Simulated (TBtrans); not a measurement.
# Conductance against thickness: layers of TiN(001) between Ag(100) leads

Runs of layers of TiN(001) between Ag(100) leads, by PBE in SIESTA and TBtrans, DZP basis; each point is a run of its own. Both spins are treated alike.

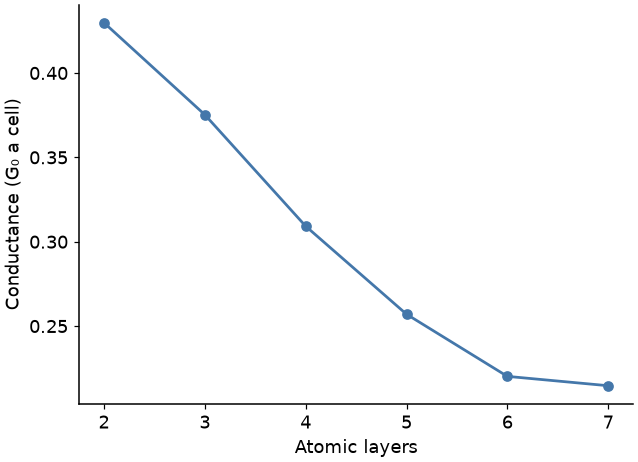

With two layers the conductance is 0.430 G₀ a cell, with seven it is 0.215.

| Atomic layers | Conductance (G₀ a cell) |
| --- | --- |
| 2 | 0.430 |
| 3 | 0.375 |
| 4 | 0.309 |
| 5 | 0.257 |
| 6 | 0.220 |
| 7 | 0.215 |

Values given without a source come from calculations.

Measured cost of this study's runs, whether or not they are used above (TBtrans, transmission, PBE, k-mesh 10×10×2, basis DZP, transverse mesh 18×18), all on 4 MPI ranks of Arm Neoverse V1, shared host:

| formula | atoms | wall time |
| --- | --- | --- |
| TiAg6N | 16 | 1.9 min |
| Ti3Ag13N3 | 19 | 1.9 min |
| TiAg3N | 20 | 1.9 min |
| Ti5Ag13N5 | 23 | 2.1 min |
| TiAg2N | 24 | 2.1 min |
| Ti7Ag13N7 | 27 | 2.3 min |

Each time is that of one step. Some steps read the files of earlier runs, which need not all be listed here.
